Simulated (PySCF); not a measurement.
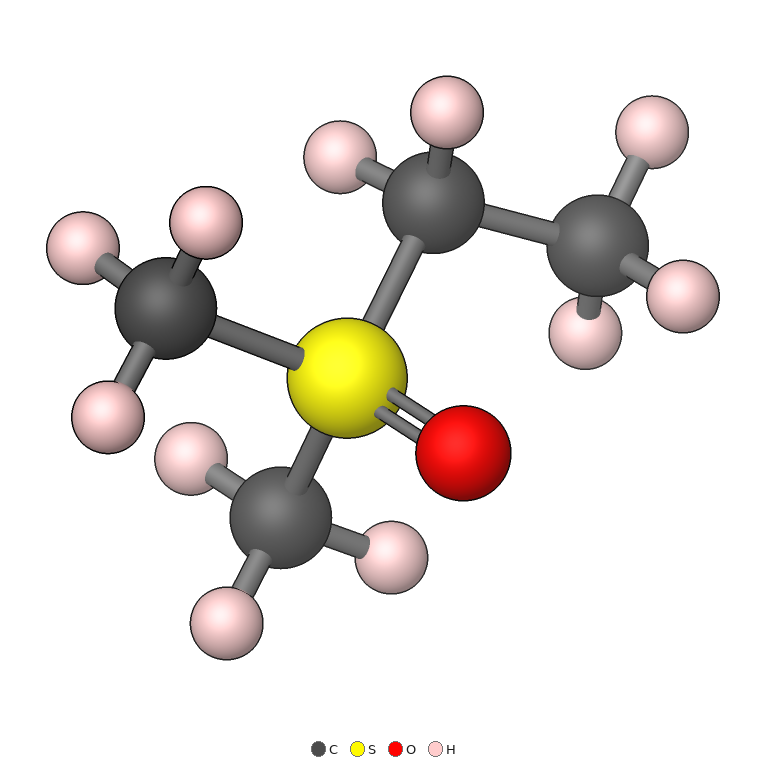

The picture shows a molecular structure as a ball-and-stick model.

State: charge +1, singlet. The geometry was computed by an optimisation with PBE0-D3(BJ)/def2-SVP. No frequency run is at hand to confirm it as a minimum.

Description:

It has 17 atoms: 4 carbon, 11 hydrogen, 1 oxygen and 1 sulfur (C4H11OS(+)). As SMILES it reads `CC[S+](C)(C)=O`. It has no ring. This geometry has C1 symmetry. Coordination: 4 C tetrahedral; 1 S tetrahedral.

Run time: the PBE0-D3(BJ)/def2-SVP geometry optimisation behind this (17 atoms in its input) took 92 s of wall time on one thread (processor not recorded).
